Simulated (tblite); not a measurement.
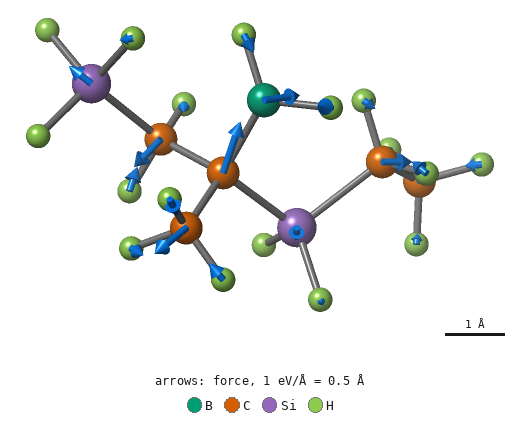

Starting geometry of C5H17BSi2 with the computed forces as blue arrows. The picture is a ball-and-stick view, seen from a free direction.

Level of theory: GFN2-xTB geometry optimisation, gas phase (tblite). 

> Is this structure relaxed? If not, where do the atoms go?

It isn't relaxed: the largest force vector, on a C atom, is 1.90 eV/Å. The final displacements have little in common with the starting forces (cosine between the two patterns 0.24). The atom that moves furthest after the best rigid fit is an H atom (1.48 Å). Largest moves by element: H 1.48 Å, C 0.74 Å, B 0.63 Å, Si 0.20 Å. Some distances before and after: B–Si 3.022 → 3.494 Å, C–Si 1.870 → 1.947 Å, B–C 1.592 → 1.543 Å, C–C 1.490 → 1.528 Å. Bond angles that change, for instance: B–C–C 106.0° → 116.2°, B–C–Si 109.3° → 99.9°, C–C–Si 107.1° → 113.8°. Among other motions, groups turn about C–Si by about 40°, C–C by about 35°, C–Si by about 30°. The energy falls by 28.9 kcal/mol in 203 geometry steps. Cost: 3.6 s on 1 thread of Arm Neoverse N1, with other jobs on the host.
